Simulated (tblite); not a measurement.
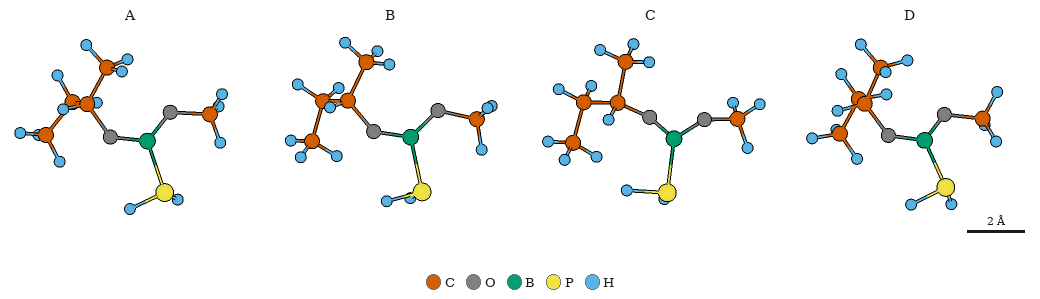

4 geometries from one relaxation of C₅H₁₄BO₂P, in shuffled order. The picture is a ball-and-stick view, seen at a tilt.

The calculation used GFN2-xTB geometry optimisation, gas phase (tblite 0.8.0). 

**Order the frames from highest to lowest energy.**

C, B, A, D. They are steps 0, 40, 139, 218, at +42.5 kcal/mol, +5.72 kcal/mol, +1.34 kcal/mol relative to the last. The energy falls by 42.5 kcal/mol in 218 geometry steps. The atom that moves furthest after the best rigid fit is an O atom (1.72 Å). Largest moves by element: O 1.72 Å, H 1.58 Å, C 1.05 Å, P 0.92 Å, B 0.36 Å. Some distances before and after: B–O 1.469 → 1.339 Å, B–O 1.479 → 1.352 Å, H–P 1.452 → 1.385 Å, C–H 1.120 → 1.087 Å. Bond angles that change, for instance: C–O–B 110.8° → 127.3°, B–O–C 108.4° → 123.9°, O–C–H 114.7° → 104.2°. Groups turn about C–O by about 155°, B–O by about 90°, B–O by about 85°.

Run time: the GFN2-xTB geometry optimisation behind this (23 atoms in its input) needed 3.4 s of wall time on one thread of Arm Neoverse N1, with a peak memory of 0.18 GiB. The host was shared with other jobs, which can slow a run.
